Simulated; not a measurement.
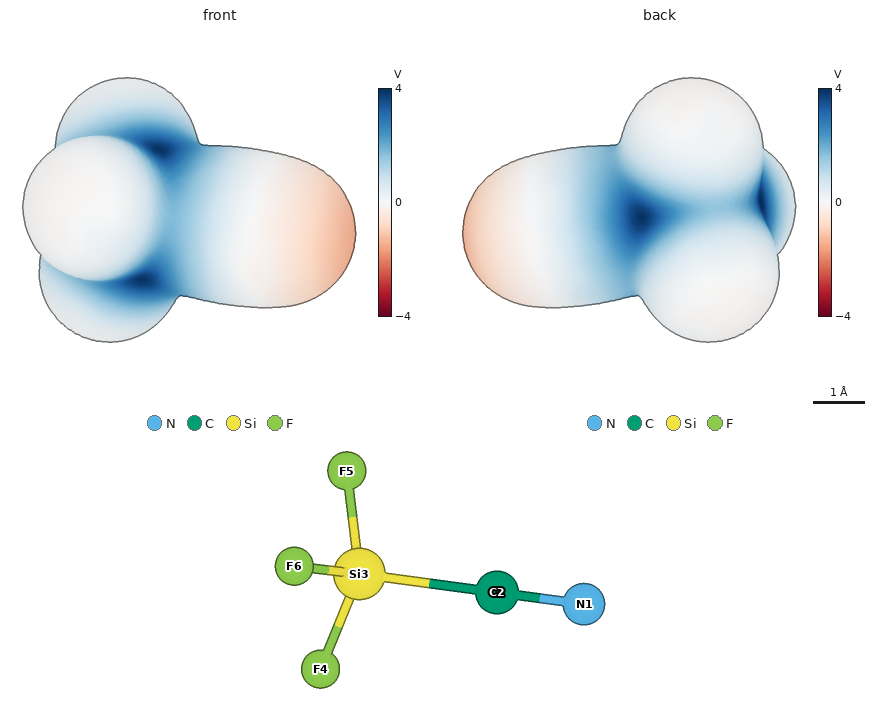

CF3NSi. The molecular electrostatic potential painted on the density surface at 0.004 e/bohr³, seen from the front and from behind; the colour scale runs from red (negative) to blue (positive). The bare structure is drawn below in the same view.

Geometry: PBE0-D4/def2-TZVP.

Method: RKS PBE0-D4/def2-TZVPP.

```yaml
atoms:
  - { symbol: N, position_ang: [2.1470, -0.7142, 0.9029] }
  - { symbol: C, position_ang: [1.1342, -0.3813, 0.4720] }
  - { symbol: Si, position_ang: [-0.4703, 0.1462, -0.2108] }
  - { symbol: F, position_ang: [-1.3114, -1.1166, -0.5812] }
  - { symbol: F, position_ang: [-0.2260, 1.0104, -1.4886] }
  - { symbol: F, position_ang: [-1.2315, 0.9914, 0.8596] }
```

Q: Where is the surface potential most negative and most positive?

A: The most negative region (about −1.3 V) lies over N1, the most positive (about +3.8 V) over Si3. N1 is a likely acceptor of a hydrogen bond.

The PBE0-D4/def2-TZVPP single point behind this (6 atoms in its input) needed 1.4 s on 4 threads of Arm Neoverse V2. The command was `dft run in.yaml --threads 4 --pin off --events-out ev --progress --plain --max-ram 10444MiB`. The host was shared, and the program was a development build.
